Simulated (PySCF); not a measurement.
# IrBr6−: ligand-field states

Aim: compute the ligand-field states of IrBr6−.

Programs: PySCF 2.14.0, with routines of our own; each step states its level. All values are computed. Atoms count from 0.

## 1. The system as given

7 atoms, charge -1, states of the metal's open shell are computed; geometry from: model geometry, bond lengths from ionic radii.

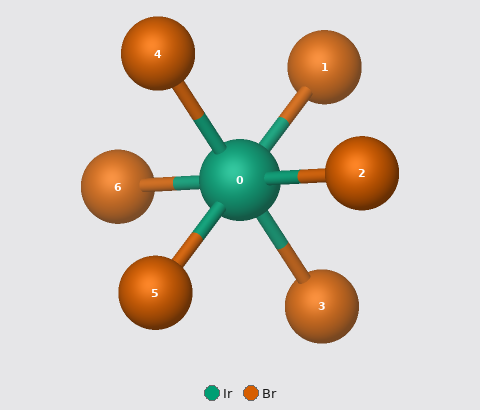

The starting geometry (iridium teal, bromine orange); sticks join atoms by distance alone.

## 2. Ligand-field states: state-averaged CASSCF in water

What the job is given:

```
{"job": {"kind": "lf", "basis": {"metal": "x2c-TZVPall", "ligand": "x2c-SVPall"}, "nevpt": true, "solvent": "water"}, "charge": -1, "metal": "Ir", "open_shell": "d4"}
Ir     0.000000     0.000000     0.000000
Br     1.718269    -0.992043     1.402962
Br     0.000000     1.984086     1.402962
Br    -1.718269    -0.992043     1.402962
Br     1.718269     0.992043    -1.402962
Br    -1.718269     0.992043    -1.402962
Br    -0.000000    -1.984086    -1.402962
```

Level: state-averaged CASSCF of the metal d shell, SC-NEVPT2 on the averaged canonical orbitals, state-interaction spin-orbit coupling.

Command:

```sh
$ OMP_NUM_THREADS=1 python lf_run.py task.json out
```

The driver reads the jobs from task.json and runs them one after another.

The program printed:

```text
basis functions 273, electrons 288, active (4e, 5o)
stage 1: DIIS on the effective Fock matrix, level shift 0.30
cycle   1  E = -33447.7749682641  dE = -3.345e+04  max|g| = 1.436e+00
cycle   2  E = -33448.9184634779  dE = -1.143e+00  max|g| = 6.860e-01
cycle   3  E = -33448.6862124615  dE =  2.323e-01  max|g| = 6.353e-01
cycle   4  E = -33449.5962606296  dE = -9.100e-01  max|g| = 2.867e-01
cycle   5  E = -33449.0077917086  dE =  5.885e-01  max|g| = 3.747e-01
cycle   6  E = -33449.5812260449  dE = -5.734e-01  max|g| = 4.618e-01
cycle   7  E = -33448.6475317319  dE =  9.337e-01  max|g| = 9.861e-01
cycle   8  E = -33448.5175671511  dE =  1.300e-01  max|g| = 1.008e+00
cycle   9  E = -33447.5646080074  dE =  9.530e-01  max|g| = 1.370e+00
cycle  10  E = -33448.0774371007  dE = -5.128e-01  max|g| = 1.149e+00
cycle  11  E = -33447.8826767615  dE =  1.948e-01  max|g| = 1.372e+00
cycle  12  E = -33448.3930886044  dE = -5.104e-01  max|g| = 1.188e+00
cycle  13  E = -33448.0660117966  dE =  3.271e-01  max|g| = 1.302e+00
cycle  14  E = -33448.4326731879  dE = -3.667e-01  max|g| = 1.182e+00
cycle  15  E = -33447.7978337031  dE =  6.348e-01  max|g| = 1.411e+00
stage 2: quasi-Newton rotations from the point of smallest gradient
cycle  17  E = -33450.0649554613  dE = -4.687e-01  max|g| = 4.478e-01
cycle  18  E = -33450.2206650918  dE = -1.557e-01  max|g| = 4.997e-01
cycle  20  E = -33450.2739335547  dE = -5.327e-02  max|g| = 4.935e-01
cycle  21  E = -33450.5237574706  dE = -2.498e-01  max|g| = 7.569e-02
cycle  22  E = -33450.5372057828  dE = -1.345e-02  max|g| = 2.996e-02
cycle  23  E = -33450.5392473016  dE = -2.042e-03  max|g| = 9.902e-03
cycle  24  E = -33450.5394351155  dE = -1.878e-04  max|g| = 4.317e-03
cycle  25  E = -33450.5394667814  dE = -3.167e-05  max|g| = 1.593e-03
cycle  26  E = -33450.5394710458  dE = -4.264e-06  max|g| = 1.128e-03
cycle  27  E = -33450.5394723863  dE = -1.340e-06  max|g| = 2.674e-04
cycle  28  E = -33450.5394725204  dE = -1.341e-07  max|g| = 6.761e-05
cycle  29  E = -33450.5394725309  dE = -1.054e-08  max|g| = 2.458e-05
cycle  30  E = -33450.5394725323  dE = -1.361e-09  max|g| = 5.248e-06
converged average energy = -33450.5394725323

 mult deg   label        CASSCF/cm-1   NEVPT2/cm-1
   3   3   3T1g                0.9           0.9
   1   3   1T2g             5525.0        5429.0
   1   1   1I               7044.2        5959.3
   1   1   1I               7047.3        5960.1
   1   1   1A1g            14389.1       12588.7
   5   2   5Eg             20435.1       23335.2
   3   2   3Eg             28129.9       29814.3
   3   3   3T1g            30054.6       31892.3
   3   3   3T2g            30352.2       32335.0
   3   1   3A1g            30838.5       32603.1
   3   1   3A2g            31501.3       32984.1
   3   2   3Eg             31699.6       32998.8
   1   1   1A2g            33653.4       35054.0
   1   3   1T2g            33659.6       35081.1
   1   3   1T1g            34512.1       35570.8
   1   2   1Eg             35169.6       35996.2
   1   1   1A1g            38030.4       37647.5
   3   3   3T2g            40412.5       38246.1
   3   1   3P              40456.2       38610.0
   3   2   3P              40453.3       38626.4
   1   1   1G              44233.1       41398.6
   1   2   1G              44230.4       41408.1
   1   3   1T2g            45049.1       42027.5
   5   1   5D              52587.7       55562.0
   5   2   5D              52591.7       55568.0
   3   1   3H              60517.0       61321.8
   3   2   3H              60520.8       61330.6
   3   1   3H              61028.8       61434.4
   3   2   3H              61031.0       61453.4
   3   1   3D              64185.8       62285.7
   3   2   3D              64189.5       62305.9
   3   1   3P              63532.5       63073.7
   3   2   3P              63535.4       63081.6
   3   1   3G              63845.1       63346.9
   3   1   3G              63848.2       63349.6
   1   1   1I              63980.7       64115.6
   1   2   1I              63983.9       64123.8
   1   2   1Eg             65733.8       65221.1
   1   1   1A1g            66407.4       65368.5
   1   3   1T2g            68192.7       66013.0
   1   1   1F              70317.1       66961.6
   1   2   1F              70320.5       66976.1
   3   1   3F              74030.4       67344.5
   3   2   3F              74036.0       67428.8
   1   1   1A2g            71335.3       67544.2
   3   1   3A2g            73151.6       68730.1
   1   2   1Eg             76379.4       70431.9
   1   1   1D              80703.9       72065.5
   1   2   1D              80709.2       72117.0
   1   2   1Eg             88458.7       74811.3
   1   1   1A1g            92713.0       77647.7
   3   1   3H              95567.1       89823.9
   3   2   3H              95563.4       89841.7
   3   1   3F             100112.3       91462.6
   3   2   3F             100109.0       91505.7
   1   1   1I              98298.3       92254.3
   1   2   1I              98294.6       92269.4
   1   1   1G             105287.2       93839.7
   1   2   1G             105284.5       93880.8
   1   1   1A1g           134759.0      117167.5

spin-orbit levels / cm-1
      0.00  x1  3T1g 0.88 1A1g 0.09
   3433.93  x1  3T1g 0.98
   3434.05  x1  3T1g 0.98
   3434.66  x1  3T1g 0.98
   5589.81  x1  3T1g 0.77 1T2g 0.21
   5589.94  x1  3T1g 0.77 1T2g 0.21
   5590.05  x1  3T1g 0.77 1T2g 0.21
   5785.31  x1  3T1g 0.81 1I 0.17
   5785.78  x1  3T1g 0.81 1I 0.17
  11908.50  x1  1T2g 0.76 3T1g 0.22
  11909.27  x1  1T2g 0.76 3T1g 0.22
  11909.85  x1  1T2g 0.76 3T1g 0.22
  12243.59  x1  1I 0.81 3T1g 0.17
  12244.43  x1  1I 0.81 3T1g 0.17
  19293.87  x1  1A1g 0.88 3T1g 0.09
  27986.00  x1  5Eg 0.85 3T1g 0.06
  27989.73  x1  5Eg 0.87 3T1g 0.04 3P 0.03
  27991.31  x1  5Eg 0.87 3T1g 0.04
  27991.45  x1  5Eg 0.87 3T1g 0.04
  28018.46  x1  5Eg 0.90 3T2g 0.04
  28019.75  x1  5Eg 0.90 3T2g 0.04
  28021.18  x1  5Eg 0.91 3T2g 0.04
  28021.33  x1  5Eg 0.91 3T2g 0.04
  28023.72  x1  5Eg 0.91 3T2g 0.03
  28035.01  x1  5Eg 0.93 3T2g 0.05
  32940.27  x1  3Eg 0.55 3T1g 0.15 3T2g 0.11
  32940.35  x1  3Eg 0.55 3T1g 0.15 3T2g 0.11
  32940.39  x1  3Eg 0.55 3T1g 0.15 3T2g 0.11
  34223.91  x1  3Eg 0.74 3Eg 0.06 1T2g 0.05
  34227.07  x1  3Eg 0.74 3Eg 0.06 1T2g 0.05
```

Wall time 2.6 min (1 thread of Intel Xeon Platinum 8488C, shared host); peak memory 1.1 GiB.

Warnings kept with the result: an active orbital is not mainly the metal shell.

An active orbital is only 48 % metal, under the run's own bar for a metal shell, so levels, ζ, ground spin and magnetism of this run may not be those of the metal's shell and are not read here.

## 3. Ligand-field states: state-averaged CASSCF (polar angle and twist at [50, 60]°) in water

What the job is given:

```
{"job": {"kind": "lf", "basis": {"metal": "x2c-TZVPall", "ligand": "x2c-SVPall"}, "nevpt": true, "solvent": "water", "reuse": true}, "charge": -1, "metal": "Ir", "open_shell": "d4"}
Ir     0.000000     0.000000     0.000000
Br     1.612096    -0.930744     1.561974
Br     0.000000     1.861488     1.561974
Br    -1.612096    -0.930744     1.561974
Br     1.612096     0.930744    -1.561974
Br    -1.612096     0.930744    -1.561974
Br    -0.000000    -1.861488    -1.561974
```

With the program's defaults for keys left out, this is: state-averaged CASSCF of the metal d shell, SC-NEVPT2 on the averaged canonical orbitals, state-interaction spin-orbit coupling.

The program printed:

```text
basis functions 273, electrons 288, active (4e, 5o)
start from the orbitals of the previous structure
stage 1: DIIS on the effective Fock matrix, level shift 0.30
cycle   1  E = -33446.9676168222  dE = -3.345e+04  max|g| = 1.121e+02
cycle   2  E = -33449.4487517676  dE = -2.481e+00  max|g| = 4.227e-01
cycle   3  E = -33450.1995956915  dE = -7.508e-01  max|g| = 5.005e-01
cycle   4  E = -33449.5825016517  dE =  6.171e-01  max|g| = 2.711e-01
cycle   5  E = -33449.7231308938  dE = -1.406e-01  max|g| = 5.657e-01
cycle   6  E = -33450.1315425208  dE = -4.084e-01  max|g| = 4.863e-01
cycle   7  E = -33450.4010934319  dE = -2.696e-01  max|g| = 3.605e-01
cycle   8  E = -33450.4979469975  dE = -9.685e-02  max|g| = 1.393e-01
cycle   9  E = -33450.5128645030  dE = -1.492e-02  max|g| = 4.267e-02
cycle  10  E = -33450.5145414459  dE = -1.677e-03  max|g| = 1.690e-02
cycle  11  E = -33450.5149129552  dE = -3.715e-04  max|g| = 6.374e-03
cycle  12  E = -33450.5150088187  dE = -9.586e-05  max|g| = 3.691e-03
cycle  13  E = -33450.5150236578  dE = -1.484e-05  max|g| = 4.203e-03
cycle  14  E = -33450.5150396828  dE = -1.602e-05  max|g| = 2.995e-03
cycle  15  E = -33450.5150474085  dE = -7.726e-06  max|g| = 1.903e-03
cycle  16  E = -33450.5150511518  dE = -3.743e-06  max|g| = 1.040e-03
cycle  17  E = -33450.5150522946  dE = -1.143e-06  max|g| = 7.909e-04
cycle  18  E = -33450.5150528898  dE = -5.952e-07  max|g| = 6.175e-04
cycle  19  E = -33450.5150532832  dE = -3.935e-07  max|g| = 4.559e-04
cycle  20  E = -33450.5150533069  dE = -2.368e-08  max|g| = 4.287e-04
cycle  21  E = -33450.5150532765  dE =  3.040e-08  max|g| = 3.749e-04
cycle  22  E = -33450.5150530914  dE =  1.851e-07  max|g| = 3.400e-04
cycle  23  E = -33450.5150526049  dE =  4.866e-07  max|g| = 3.796e-04
cycle  24  E = -33450.5150514268  dE =  1.178e-06  max|g| = 5.557e-04
cycle  25  E = -33450.5150486074  dE =  2.819e-06  max|g| = 8.864e-04
cycle  26  E = -33450.5150408640  dE =  7.743e-06  max|g| = 1.505e-03
stage 2: quasi-Newton rotations from the point of smallest gradient
cycle  29  E = -33450.5150533358  dE = -2.443e-07  max|g| = 2.542e-04
cycle  30  E = -33450.5150537698  dE = -4.340e-07  max|g| = 2.076e-04
cycle  31  E = -33450.5150539390  dE = -1.692e-07  max|g| = 1.838e-04
cycle  32  E = -33450.5150540007  dE = -6.166e-08  max|g| = 5.200e-05
cycle  33  E = -33450.5150540106  dE = -9.873e-09  max|g| = 1.592e-05
cycle  34  E = -33450.5150540122  dE = -1.673e-09  max|g| = 1.043e-05
cycle  35  E = -33450.5150540125  dE = -2.256e-10  max|g| = 2.629e-06
converged average energy = -33450.5150540125

 mult deg   label        CASSCF/cm-1   NEVPT2/cm-1
   3   1   3A2g                0.0           0.0
   3   2   3Eg               130.1        1185.4
   1   2   1Eg              5615.1        5768.5
   1   1   1A1g             5749.2        6838.8
   1   1   1I               7226.9        7074.4
   1   1   1I               7229.2        7078.5
   1   1   1A1g            14686.6       13808.0
   5   2   5Eg             20646.1       24905.4
   3   2   3Eg             28323.9       31322.1
   3   1   3A1g            30587.1       33330.4
   3   2   3Eg             30284.8       33482.3
   3   1   3A2g            30398.9       33986.7
   3   2   3Eg             30867.1       34293.6
   3   1   3A1g            31200.7       34424.2
   3   1   3A2g            31821.9       34601.3
   3   2   3Eg             31997.8       34677.6
   1   1   1A1g            33832.6       36205.9
   1   1   1A2g            33986.1       36694.9
   1   2   1Eg             33960.5       36872.3
   1   2   1Eg             34940.4       37233.1
   1   2   1Eg             35475.7       37597.4
   1   1   1A2g            34881.0       37717.9
   1   1   1A1g            38305.6       39272.6
   3   2   3Eg             40527.7       39733.3
   3   1   3A2g            40683.9       39987.5
   3   2   3Eg             40965.9       40564.1
   3   1   3A1g            40943.8       40605.9
   1   1   1A2g            44709.8       42756.9
   1   1   1G              44386.0       43174.9
   1   1   1G              44388.2       43178.0
   1   2   1Eg             45399.9       43715.6
   1   1   1A1g            45428.2       44153.4
   5   2   5Eg             53385.4       57665.0
   5   1   5A1g            53400.3       58572.0
   3   2   3Eg             61258.3       63359.0
   3   1   3A2g            61869.6       63544.9
   3   2   3Eg             61781.9       63819.0
   3   1   3A1g            61334.6       64159.7
   3   1   3A1g            64965.4       64347.3
   3   2   3Eg             64911.0       64902.8
   3   1   3A2g            64317.0       64966.4
   3   2   3Eg             64733.7       65434.9
   3   2   3Eg             64291.4       65870.9
   1   2   1Eg             64703.5       66113.6
   1   1   1A1g            64860.8       66950.7
   1   2   1Eg             66582.6       67610.1
   1   1   1A1g            67209.6       67846.9
   1   2   1Eg             69040.7       68221.2
   1   1   1A1g            68955.5       68335.4
   1   2   1Eg             71126.4       69183.3
   3   2   3Eg             74646.8       69405.1
   1   1   1A2g            71022.9       69630.5
   1   1   1A2g            72189.1       69776.7
   3   1   3A2g            74746.8       70029.5
   3   1   3A2g            74094.8       71134.0
   1   2   1Eg             77217.7       72756.6
   1   1   1A1g            81350.6       73916.0
   1   2   1Eg             81433.9       74520.5
   1   1   1D              89155.8       77057.9
   1   1   1D              89153.4       77061.9

spin-orbit levels / cm-1
      0.00  x1  3Eg 0.50 3A2g 0.39 1A1g 0.08
   3229.86  x1  3A2g 0.68 3Eg 0.29
   3229.87  x1  3A2g 0.68 3Eg 0.29
   3645.35  x1  3Eg 0.98
   5189.44  x1  3A2g 0.45 3Eg 0.37 1A1g 0.16
   5521.58  x1  3Eg 0.58 3A2g 0.21 1Eg 0.10
   5522.24  x1  3Eg 0.58 3A2g 0.21 1Eg 0.10
   6182.21  x1  3Eg 0.74 1Eg 0.16 1I 0.07
   6182.48  x1  3Eg 0.74 1Eg 0.16 1I 0.07
  11586.44  x1  1Eg 0.72 3Eg 0.25
  11586.81  x1  1Eg 0.72 3Eg 0.25
  12407.20  x1  1A1g 0.81 3A2g 0.12 3Eg 0.05
  12531.33  x1  1I 0.82 3Eg 0.11 3A2g 0.05
  12534.58  x1  1I 0.82 3Eg 0.11 3A2g 0.05
  19671.25  x1  1A1g 0.88 3Eg 0.06 3A2g 0.03
  28575.36  x1  5Eg 0.87 3Eg 0.03
  28598.06  x1  5Eg 0.90 3Eg 0.03
  28642.70  x1  5Eg 0.88
  28643.36  x1  5Eg 0.88
  28674.09  x1  5Eg 0.91
  28674.31  x1  5Eg 0.91
  28857.12  x2  5Eg 0.90
  29158.37  x1  5Eg 0.91 3Eg 0.03
  29160.79  x1  5Eg 0.91 3Eg 0.03
  33715.65  x1  3Eg 0.60 3Eg 0.10 1Eg 0.06
  33715.95  x1  3Eg 0.60 3Eg 0.10 1Eg 0.06
  33853.31  x1  3Eg 0.53 3Eg 0.18 3A1g 0.13
  34906.77  x1  3Eg 0.76 3Eg 0.05 1Eg 0.04
  34907.39  x1  3Eg 0.76 3Eg 0.05 1Eg 0.04
  35097.57  x1  3Eg 0.75 3Eg 0.04 3Eg 0.04
```

It took 3.2 min on 1 thread of Intel Xeon Platinum 8488C, shared host; peak memory 0.62 GiB.

Warnings kept with the result: an active orbital is not mainly the metal shell; spin Hamiltonian not valid, low-lying orbital states.

An active orbital is only 47 % metal, under the run's own bar for a metal shell, so levels, ζ, ground spin and magnetism of this run may not be those of the metal's shell and are not read here.

## 4. Ligand-field states: state-averaged CASSCF (polar angle and twist at [59, 60]°) in water

What the job is given:

```
{"job": {"kind": "lf", "basis": {"metal": "x2c-TZVPall", "ligand": "x2c-SVPall"}, "nevpt": true, "solvent": "water", "reuse": true}, "charge": -1, "metal": "Ir", "open_shell": "d4"}
Ir     0.000000     0.000000     0.000000
Br     1.803859    -1.041458     1.251543
Br     0.000000     2.082917     1.251543
Br    -1.803859    -1.041458     1.251543
Br     1.803859     1.041458    -1.251543
Br    -1.803859     1.041458    -1.251543
Br    -0.000000    -2.082917    -1.251543
```

With the program's defaults for keys left out, this is: state-averaged CASSCF of the metal d shell, SC-NEVPT2 on the averaged canonical orbitals, state-interaction spin-orbit coupling.

The program printed:

```text
basis functions 273, electrons 288, active (4e, 5o)
start from the orbitals of the previous structure
stage 1: DIIS on the effective Fock matrix, level shift 0.30
cycle   1  E = -33441.2852623495  dE = -3.344e+04  max|g| = 2.162e+02
cycle   2  E = -33448.9059401225  dE = -7.621e+00  max|g| = 4.416e-01
cycle   3  E = -33449.6612337105  dE = -7.553e-01  max|g| = 5.550e-01
cycle   4  E = -33449.8426654234  dE = -1.814e-01  max|g| = 2.342e-01
cycle   5  E = -33450.1569884984  dE = -3.143e-01  max|g| = 2.662e-01
cycle   6  E = -33450.3961691099  dE = -2.392e-01  max|g| = 1.874e-01
cycle   7  E = -33450.4878274462  dE = -9.166e-02  max|g| = 9.621e-02
cycle   8  E = -33450.4999702290  dE = -1.214e-02  max|g| = 8.497e-02
cycle   9  E = -33450.5050288893  dE = -5.059e-03  max|g| = 7.546e-02
cycle  10  E = -33450.5101859399  dE = -5.157e-03  max|g| = 6.116e-02
cycle  11  E = -33450.5126714307  dE = -2.485e-03  max|g| = 4.253e-02
cycle  12  E = -33450.5147923330  dE = -2.121e-03  max|g| = 2.586e-02
cycle  13  E = -33450.5161571724  dE = -1.365e-03  max|g| = 2.585e-02
cycle  14  E = -33450.5173566415  dE = -1.199e-03  max|g| = 2.264e-02
cycle  15  E = -33450.5177989785  dE = -4.423e-04  max|g| = 2.028e-02
stage 2: quasi-Newton rotations from the point of smallest gradient
cycle  17  E = -33450.5195289712  dE = -1.730e-03  max|g| = 1.495e-02
cycle  18  E = -33450.5206055901  dE = -1.077e-03  max|g| = 1.918e-02
cycle  19  E = -33450.5211704125  dE = -5.648e-04  max|g| = 1.545e-02
cycle  20  E = -33450.5213710533  dE = -2.006e-04  max|g| = 3.135e-03
cycle  21  E = -33450.5214372742  dE = -6.622e-05  max|g| = 1.788e-03
cycle  22  E = -33450.5214596231  dE = -2.235e-05  max|g| = 8.302e-04
cycle  23  E = -33450.5214647151  dE = -5.092e-06  max|g| = 3.952e-04
cycle  24  E = -33450.5214660664  dE = -1.351e-06  max|g| = 3.080e-04
cycle  25  E = -33450.5214665835  dE = -5.171e-07  max|g| = 1.817e-04
cycle  26  E = -33450.5214667124  dE = -1.289e-07  max|g| = 4.376e-05
cycle  27  E = -33450.5214667290  dE = -1.669e-08  max|g| = 1.775e-05
cycle  28  E = -33450.5214667311  dE = -2.030e-09  max|g| = 7.618e-06
converged average energy = -33450.5214667311

 mult deg   label        CASSCF/cm-1   NEVPT2/cm-1
   3   2   3Eg                 0.7           0.7
   3   1   3A2g              120.9        1182.4
   1   1   1A1g             5406.6        4941.3
   1   2   1Eg              5723.4        6094.8
   1   1   1I               7136.4        6598.3
   1   1   1I               7133.9        6599.1
   1   1   1A1g            14594.3       13298.3
   5   2   5Eg             20560.8       24268.6
   3   2   3Eg             28242.5       30695.3
   3   1   3A2g            30227.4       32571.9
   3   2   3Eg             30185.0       32917.5
   3   2   3Eg             30656.6       33245.5
   3   1   3A1g            30588.9       33688.5
   3   1   3A1g            31092.5       33773.4
   3   1   3A2g            31719.5       33929.0
   3   2   3Eg             31928.9       34000.6
   1   2   1Eg             33711.5       35702.9
   1   1   1A2g            33881.7       35940.9
   1   1   1A2g            34579.7       36183.8
   1   1   1A1g            34048.9       36641.0
   1   2   1Eg             35421.3       36846.6
   1   2   1Eg             34834.9       36985.2
   1   1   1A1g            38196.2       38561.3
   3   1   3A1g            40362.1       38705.4
   3   2   3Eg             40545.5       39294.4
   3   2   3Eg             40801.8       39768.0
   3   1   3A2g            40807.8       40067.7
   1   1   1G              44487.5       42206.1
   1   1   1G              44489.7       42206.9
   1   1   1A1g            45139.0       42603.6
   1   1   1A2g            44238.2       42726.1
   1   2   1Eg             45312.9       43361.5
   5   1   5A1g            53041.3       56446.3
   5   2   5Eg             53185.5       57380.2
   3   1   3A1g            60941.7       62238.8
   3   2   3Eg             61601.8       62739.9
   3   2   3Eg             61085.4       63012.8
   3   1   3A2g            61472.8       63014.5
   3   2   3Eg             64723.4       63799.3
   3   1   3A1g            64645.9       63933.8
   3   2   3Eg             64114.9       64419.6
   3   1   3G              64394.8       64659.0
   3   1   3G              64392.6       64660.0
   3   1   3A2g            64016.6       64976.8
   1   1   1A1g            64340.8       65001.2
   1   2   1Eg             64600.6       65783.9
   1   2   1Eg             66307.9       66700.1
   1   1   1A1g            66923.8       66918.3
   1   1   1A1g            69005.3       67271.5
   1   2   1Eg             68646.4       67452.4
   1   1   1A2g            70868.3       68259.4
   3   1   3A2g            74391.4       68486.0
   1   2   1Eg             70848.2       68516.1
   3   2   3Eg             74466.0       68896.6
   1   1   1A2g            71858.0       68928.0
   3   1   3A2g            73800.7       70240.1
   1   1   1G              76928.7       71850.0
   1   1   1G              76931.3       71852.8
   1   2   1Eg             81210.9       73316.7
   1   1   1A1g            81069.5       73706.4

spin-orbit levels / cm-1
      0.00  x1  3Eg 0.66 3A2g 0.22 1A1g 0.08
   3259.25  x1  3Eg 0.98
   3438.64  x1  3Eg 0.65 3A2g 0.32
   3439.37  x1  3Eg 0.65 3A2g 0.32
   5100.02  x1  3Eg 0.81 1Eg 0.12 1I 0.05
   5100.25  x1  3Eg 0.81 1Eg 0.12 1I 0.05
   6001.40  x1  3A2g 0.54 1A1g 0.29 3Eg 0.15
   6145.80  x1  3A2g 0.54 3Eg 0.26 1I 0.10
   6146.01  x1  3A2g 0.54 3Eg 0.26 1I 0.10
  11292.47  x1  1A1g 0.68 3A2g 0.20 3Eg 0.10
  12118.01  x1  1Eg 0.78 3Eg 0.14 3A2g 0.06
  12118.46  x1  1Eg 0.78 3Eg 0.14 3A2g 0.06
  12453.57  x1  1I 0.82 3Eg 0.10 3A2g 0.05
  12453.90  x1  1I 0.82 3Eg 0.10 3A2g 0.05
  19560.74  x1  1A1g 0.88 3Eg 0.06
  28165.21  x1  5Eg 0.88 3Eg 0.04 3Eg 0.04
  28169.61  x1  5Eg 0.88 3Eg 0.04 3Eg 0.04
  28477.10  x1  5Eg 0.90
  28477.11  x1  5Eg 0.90
  28650.48  x1  5Eg 0.90
  28651.02  x1  5Eg 0.90
  28686.84  x1  5Eg 0.89
  28686.89  x1  5Eg 0.89
  28715.81  x1  5Eg 0.88
  28718.42  x1  5Eg 0.91
  33359.02  x1  3Eg 0.59 3Eg 0.12 1A2g 0.08
  33567.30  x1  3Eg 0.55 3Eg 0.12 3A2g 0.09
  33567.47  x1  3Eg 0.55 3Eg 0.11 3A2g 0.09
  34601.44  x1  3Eg 0.74 3Eg 0.06 1A1g 0.06
  34788.58  x1  3Eg 0.75 3Eg 0.04 1Eg 0.04
```

Run time: 2.7 min. Hardware: 1 thread of Intel Xeon Platinum 8488C, shared host; peak memory 0.65 GiB.

Warnings kept with the result: an active orbital is not mainly the metal shell.

An active orbital is only 47 % metal, under the run's own bar for a metal shell, so levels, ζ, ground spin and magnetism of this run may not be those of the metal's shell and are not read here.

(Part 1 of 3 ends here.)
